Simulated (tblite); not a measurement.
## Geometry relaxation of C₄H₁₃NSi₂

System: C₄H₁₃NSi₂.
Method: GFN2-xTB geometry optimisation, gas phase (tblite 0.8.0).

It belongs to a series of runs on one base structure; here: H on Si replaced by cBu.

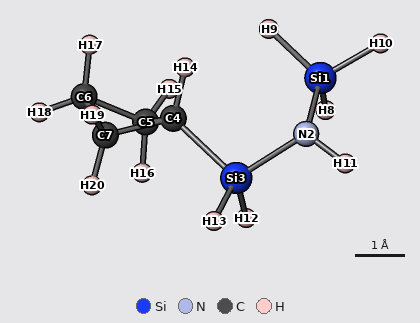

Fig. 1: The input geometry (ball-and-stick view, seen at a tilt; atoms are numbered from 1 in the order of the input). Bond lengths as drawn: C–C 1.51 to 1.53 Å, C–H 1.09 to 1.12 Å, C–Si 1.86 Å, H–N 1.04 Å, H–Si 1.46 to 1.48 Å and N–Si 1.78 Å.

Input file
```
{"job": {"kind": "relax", "xc": "GFN2-xTB", "basis": "xTB"}, "charge": 0, "multiplicity": 1}
Si     2.691400     0.324900    -0.095700
N      2.120500    -1.321400     0.272700
Si     0.487800    -1.465200    -0.415500
C     -0.484200    -0.007400     0.194400
C     -1.060100     0.912600    -0.854600
C     -2.176100     1.160200     0.152000
C     -1.942300    -0.290700     0.551100
H      2.635200     0.615500    -1.542800
H      1.894200     1.311200     0.672300
H      4.079000     0.510300     0.310900
H      2.764600    -2.069800    -0.061600
H      0.490100    -1.387300    -1.892600
H     -0.182000    -2.716200    -0.060500
H      0.008300     0.599600     0.992800
H     -0.413600     1.783000    -1.061900
H     -1.382700     0.316500    -1.726100
H     -1.805100     1.818400     0.966200
H     -3.157300     1.377400    -0.271500
H     -2.107600    -0.525900     1.617400
H     -2.465400    -0.935100    -0.159600
```

The first line tells a small driver script what to run in tblite; the rest is the geometry in Å.

Hardware: 1 CPU thread, shared host.

Launched with:
```bash
OMP_NUM_THREADS=1 python <driver script> task.json out
```

Output
```
step      E/eV     max force
  0    -586.86617    1.748
  1    -587.03901    0.986
  2    -587.19624    0.717
  3    -587.29304    0.772
  4    -587.34904    0.506
  5    -587.39807    0.489
  6    -587.44420    0.469
  7    -587.48010    0.456
  8    -587.50813    0.369
  9    -587.53543    0.388
 10    -587.56953    0.452
 11    -587.61572    0.497
 12    -587.66375    0.425
 13    -587.69084    0.274
 14    -587.70148    0.224
 15    -587.70989    0.235
 16    -587.71816    0.201
 17    -587.72513    0.221
 18    -587.73060    0.194
 19    -587.73497    0.138
 20    -587.73837    0.151
 21    -587.74088    0.133
 22    -587.74296    0.125
 23    -587.74547    0.135
 24    -587.74886    0.135
 25    -587.75275    0.173
 26    -587.75593    0.125
 27    -587.75822    0.121
 28    -587.76055    0.118
 29    -587.76384    0.150
 30    -587.76825    0.194
 31    -587.77275    0.160
 32    -587.77631    0.126
 33    -587.77934    0.141
 34    -587.78259    0.132
 35    -587.78614    0.138
 36    -587.78959    0.105
 37    -587.79267    0.112
 38    -587.79563    0.121
 39    -587.79890    0.118
 40    -587.80257    0.115
 41    -587.80621    0.145
 42    -587.80945    0.168
 43    -587.81204    0.139
 44    -587.81385    0.092
 45    -587.81523    0.087
 46    -587.81659    0.098
 47    -587.81794    0.153
 48    -587.81909    0.118
 49    -587.82025    0.080
 50    -587.82121    0.053
 51    -587.82175    0.078
 52    -587.82229    0.072
 53    -587.82261    0.035
 54    -587.82280    0.027
 55    -587.82299    0.034
 56    -587.82326    0.049
 57    -587.82356    0.041
 58    -587.82379    0.029
 59    -587.82393    0.027
 60    -587.82406    0.029
 61    -587.82422    0.034
 62    -587.82445    0.038
 63    -587.82474    0.042
 64    -587.82503    0.036
 65    -587.82530    0.034
 66    -587.82553    0.032
 67    -587.82577    0.039
 68    -587.82608    0.044
 69    -587.82646    0.043
 70    -587.82685    0.046
 71    -587.82719    0.036
 72    -587.82751    0.049
 73    -587.82793    0.064
 74    -587.82855    0.068
 75    -587.82928    0.063
 76    -587.82978    0.096
 77    -587.83044    0.044
 78    -587.83088    0.049
 79    -587.83137    0.048
 80    -587.83193    0.048
 81    -587.83242    0.058
 82    -587.83280    0.045
 83    -587.83317    0.048
 84    -587.83358    0.045
 85    -587.83404    0.050
 86    -587.83448    0.039
 87    -587.83475    0.051
 88    -587.83492    0.044
 89    -587.83514    0.036
 90    -587.83539    0.029
 91    -587.83569    0.040
 92    -587.83605    0.044
 93    -587.83634    0.038
 94    -587.83653    0.029
 95    -587.83672    0.028
 96    -587.83701    0.041
 97    -587.83736    0.046
 98    -587.83713    0.100
 99    -587.83779    0.030
100    -587.83796    0.031
101    -587.83850    0.060
102    -587.83881    0.054
103    -587.83969    0.049
104    -587.84041    0.051
105    -587.84095    0.049
106    -587.84172    0.061
107    -587.83882    0.225
108    -587.84235    0.204
109    -587.84269    0.061
110    -587.84390    0.055
111    -587.84453    0.073
112    -587.84495    0.078
113    -587.84552    0.028
114    -587.84564    0.035
115    -587.84591    0.042
116    -587.84607    0.033
117    -587.84625    0.032
118    -587.84645    0.026
119    -587.84661    0.033
120    -587.84672    0.025
121    -587.84683    0.029
122    -587.84697    0.027
123    -587.84713    0.032
124    -587.84732    0.032
125    -587.84750    0.036
126    -587.84770    0.042
127    -587.84790    0.028
128    -587.84814    0.034
129    -587.84839    0.049
130    -587.84873    0.054
131    -587.84915    0.060
132    -587.84958    0.053
133    -587.84989    0.062
134    -587.85014    0.040
135    -587.85035    0.032
136    -587.85065    0.040
137    -587.85082    0.037
138    -587.85102    0.038
139    -587.85118    0.030
140    -587.85136    0.032
141    -587.85156    0.037
142    -587.85180    0.044
143    -587.85210    0.041
144    -587.85243    0.036
145    -587.85276    0.032
146    -587.85302    0.030
147    -587.85326    0.030
148    -587.85350    0.032
149    -587.85380    0.039
150    -587.85409    0.045
151    -587.85436    0.041
152    -587.85459    0.029
153    -587.85479    0.034
154    -587.85496    0.031
155    -587.85510    0.028
156    -587.85521    0.020
157    -587.85528    0.016
158    -587.85534    0.015
159    -587.85538    0.012
160    -587.85542    0.013
161    -587.85545    0.011
162    -587.85548    0.013
163    -587.85551    0.013
164    -587.85554    0.010
```

Trajectory as extended XYZ (Å, eV, eV/Å), 5 of the 165 frames kept, from step=0 to step=164
```
20
Properties=species:S:1:pos:R:3:forces:R:3 step=0 energy=-586.86617
Si    2.6914    0.3249   -0.0957    0.2300  -0.1580   0.1920
N     2.1205   -1.3214    0.2727    0.0720   0.1390  -1.2440
Si    0.4878   -1.4652   -0.4155    0.9100  -0.6540   0.0050
C    -0.4842   -0.0074    0.1944    0.3530  -0.8710   0.3360
C    -1.0601    0.9126   -0.8546    0.8310   1.3790  -0.0660
C    -2.1761    1.1602    0.1520   -0.6080  -0.0430  -0.4370
C    -1.9423   -0.2907    0.5511   -0.1140   0.4330   1.6900
H     2.6352    0.6155   -1.5428   -0.0640   0.0200   0.1620
H     1.8942    1.3112    0.6723    0.2950  -0.2900  -0.2300
H     4.0790    0.5103    0.3109    0.0870  -0.2490   0.0990
H     2.7646   -2.0698   -0.0616   -0.7330   0.8790   0.5670
H     0.4901   -1.3873   -1.8926    0.0600  -0.0960   0.0370
H    -0.1820   -2.7162   -0.0605    0.2140  -0.1050   0.1390
H     0.0083    0.5996    0.9928   -0.5430  -0.6980  -0.4860
H    -0.4136    1.7830   -1.0619   -0.3830  -0.3410  -0.6210
H    -1.3827    0.3165   -1.7261    0.1770   0.7900   0.2500
H    -1.8051    1.8184    0.9662   -0.7520  -0.0970  -0.7180
H    -3.1573    1.3774   -0.2715   -0.0180   0.4880   0.3970
H    -2.1076   -0.5259    1.6174   -0.3180  -0.3120  -0.5510
H    -2.4654   -0.9351   -0.1596    0.3030  -0.2150   0.4800
20
Properties=species:S:1:pos:R:3:forces:R:3 step=41 energy=-587.80621
Si    3.0008    0.3484   -0.2125   -0.0160   0.0270  -0.0070
N     2.0991   -1.1348   -0.1727    0.0500   0.0390   0.0660
Si    0.4187   -1.4778   -0.4374    0.1440  -0.0110   0.0110
C    -0.5761   -0.0362    0.2665    0.0630   0.0300  -0.0570
C    -1.0399    1.0703   -0.6990   -0.0690   0.0520  -0.0620
C    -2.4016    1.0793    0.0039   -0.0580  -0.0450   0.0620
C    -2.0549   -0.2808    0.6197    0.0640  -0.0250   0.0420
H     3.0527    0.8968   -1.5735   -0.0060  -0.0200   0.0120
H     2.4017    1.3522    0.6758   -0.0160  -0.0980  -0.0360
H     4.3393   -0.0139    0.2607   -0.0090   0.0140  -0.0230
H     2.6822   -1.9532   -0.1030   -0.0700  -0.0070  -0.0480
H     0.1119   -1.6668   -1.8637    0.0020   0.0290  -0.0180
H     0.1308   -2.7222    0.2781   -0.0040  -0.0660   0.0530
H    -0.0461    0.4065    1.1118   -0.0740  -0.0020   0.0340
H    -0.4744    2.0008   -0.7186   -0.0010  -0.0140   0.1040
H    -1.1251    0.7009   -1.7179    0.0000   0.0030  -0.1010
H    -2.4737    1.8538    0.7644    0.0130   0.0680  -0.0060
H    -3.2912    1.1204   -0.6239    0.0400   0.0030  -0.0340
H    -2.2840   -0.4221    1.6747   -0.0290   0.0180  -0.0060
H    -2.4754   -1.1109    0.0540   -0.0250   0.0040   0.0120
20
Properties=species:S:1:pos:R:3:forces:R:3 step=82 energy=-587.83280
Si    2.9627    0.3414   -0.2896    0.0100   0.0140  -0.0070
N     2.0926   -1.1556   -0.1982    0.0180   0.0060  -0.0040
Si    0.3999   -1.4926   -0.3596    0.0250   0.0340  -0.0060
C    -0.5648   -0.0377    0.3644   -0.0110   0.0240   0.0000
C    -0.9364    1.1314   -0.5724   -0.0330   0.0000  -0.0020
C    -2.3981    1.0261   -0.1132    0.0080   0.0050  -0.0140
C    -2.0638   -0.2710    0.6349   -0.0070   0.0130  -0.0120
H     2.9651    0.8957   -1.6488    0.0010  -0.0020  -0.0160
H     2.3340    1.3000    0.6166   -0.0010  -0.0180   0.0140
H     4.3265    0.0109    0.1275    0.0060   0.0160  -0.0020
H     2.6742   -1.9662   -0.3355   -0.0190  -0.0200   0.0110
H     0.0261   -1.6781   -1.7714   -0.0260  -0.0170   0.0010
H     0.1405   -2.7234    0.3968    0.0100  -0.0110  -0.0050
H    -0.0652    0.3362    1.2589   -0.0070  -0.0070   0.0210
H    -0.4460    2.0801   -0.3578    0.0110  -0.0270  -0.0170
H    -0.8057    0.9040   -1.6304    0.0120   0.0090   0.0410
H    -2.7017    1.8390    0.5465    0.0110  -0.0370  -0.0240
H    -3.1348    0.9290   -0.9094    0.0010   0.0180   0.0080
H    -2.3546   -0.2976    1.6836   -0.0040  -0.0130   0.0050
H    -2.4559   -1.1611    0.1443   -0.0050   0.0130   0.0080
20
Properties=species:S:1:pos:R:3:forces:R:3 step=123 energy=-587.84713
Si    2.8439    0.3912   -0.4938    0.0010  -0.0030   0.0150
N     2.0134   -1.1237   -0.3401    0.0140  -0.0140  -0.0030
Si    0.3294   -1.5203   -0.2344   -0.0020  -0.0070  -0.0100
C    -0.5879   -0.0970    0.6071    0.0100  -0.0060  -0.0120
C    -0.7279    1.1893   -0.2320    0.0050   0.0060   0.0310
C    -2.2354    0.9347   -0.3609    0.0060  -0.0080  -0.0040
C    -2.1223   -0.2413    0.6175    0.0090  -0.0030   0.0000
H     2.6874    0.9689   -1.8358   -0.0060  -0.0030   0.0000
H     2.2983    1.3035    0.5070    0.0030   0.0050   0.0070
H     4.2554    0.0936   -0.2420   -0.0020  -0.0060  -0.0090
H     2.5818   -1.9210   -0.5765    0.0010   0.0040   0.0110
H    -0.2422   -1.7495   -1.5718   -0.0060   0.0080  -0.0070
H     0.2299   -2.7539    0.5577   -0.0050   0.0170  -0.0020
H    -0.1730    0.0868    1.5994    0.0010   0.0070  -0.0040
H    -0.4840    2.0980    0.3176   -0.0170  -0.0050   0.0010
H    -0.1745    1.2006   -1.1700   -0.0210   0.0030   0.0000
H    -2.8768    1.7508   -0.0311    0.0060   0.0070  -0.0130
H    -2.5384    0.6366   -1.3626   -0.0080  -0.0090  -0.0070
H    -2.5782   -0.0457    1.5874    0.0160   0.0010  -0.0020
H    -2.5040   -1.1908    0.2446   -0.0060   0.0050   0.0080
20
Properties=species:S:1:pos:R:3:forces:R:3 step=164 energy=-587.85554
Si    2.8639    0.3623   -0.4884    0.0070   0.0020   0.0050
N     2.0123   -1.1377   -0.3102    0.0000   0.0040  -0.0010
Si    0.3123   -1.4740   -0.2857   -0.0010  -0.0030  -0.0020
C    -0.5732   -0.0667    0.6151   -0.0030  -0.0040   0.0010
C    -0.7596    1.2218   -0.2093   -0.0020  -0.0030  -0.0010
C    -2.2366    0.8605   -0.4085    0.0020  -0.0010   0.0040
C    -2.1045   -0.2242    0.6670   -0.0020  -0.0010   0.0010
H     2.5971    0.9864   -1.7911    0.0030  -0.0030   0.0010
H     2.4356    1.2597    0.5831   -0.0010   0.0030  -0.0010
H     4.2830    0.0199   -0.3764   -0.0100   0.0020   0.0010
H     2.5749   -1.9551   -0.4773   -0.0020  -0.0050  -0.0040
H    -0.2265   -1.6057   -1.6494   -0.0020   0.0000  -0.0020
H     0.1447   -2.7422    0.4350    0.0000   0.0030   0.0000
H    -0.1186    0.1033    1.5924    0.0030   0.0010   0.0030
H    -0.6227    2.1272    0.3812   -0.0010   0.0000  -0.0030
H    -0.1628    1.3070   -1.1160   -0.0010   0.0040   0.0010
H    -2.9560    1.6525   -0.2051    0.0020  -0.0010   0.0000
H    -2.4384    0.4480   -1.3953    0.0020  -0.0010   0.0030
H    -2.5331    0.0729    1.6236    0.0010   0.0060  -0.0040
H    -2.4972   -1.2050    0.4026    0.0040  -0.0010   0.0000
```

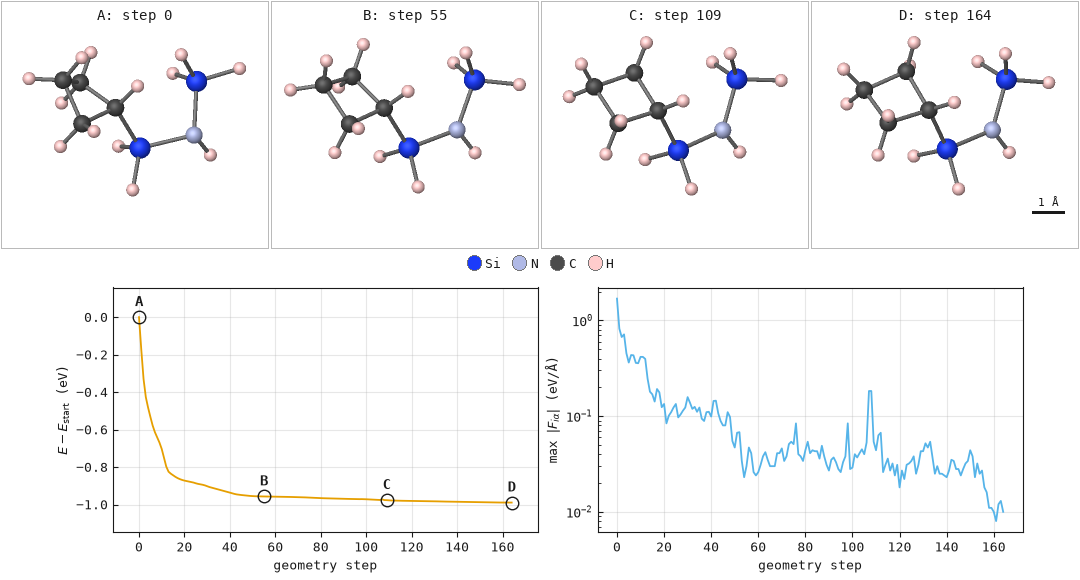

Fig. 2: Frames of the relaxation (ball-and-stick view, seen at a tilt) above the curves, on which the letters mark them (steps are counted from 0).

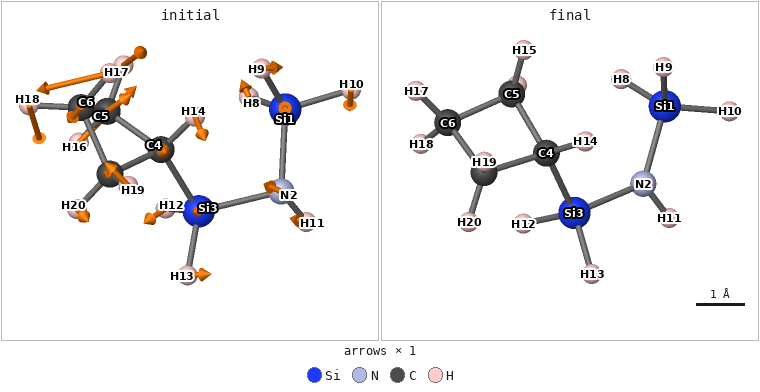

Fig. 3: Before (left) and after (right) the relaxation, at one scale (ball-and-stick view, seen at a tilt). The orange arrows give the displacements, at true length. The energy falls by 0.989 eV in 164 geometry steps. Largest force component: 1.7 eV/Å at the start, 0.01 eV/Å at the end. The largest move after the best rigid fit is that of H16, 1.70 Å. Largest moves by element: H 1.70 Å, C 0.77 Å, N 0.60 Å, Si 0.39 Å. Among the contacts that change: N2–Si3 1.778 → 1.733 Å, N2–H11 1.042 → 1.006 Å, Si3–C4 1.855 → 1.891 Å, C4–C5 1.509 → 1.541 Å. Among the angles that change: Si1–N2–Si3 106.8° → 130.6°, H17–C6–H18 117.8° → 108.8°, H15–C5–H16 116.7° → 108.5°. (Atoms are counted from 1 in the order of the input.)

Results in brief

- outcome: converged
- total energy: −587.8555 eV
- wall time: 1.2 s
- peak memory: 0.18 GiB

Hardware: one thread of Arm Neoverse V2. The machine was shared with other jobs.
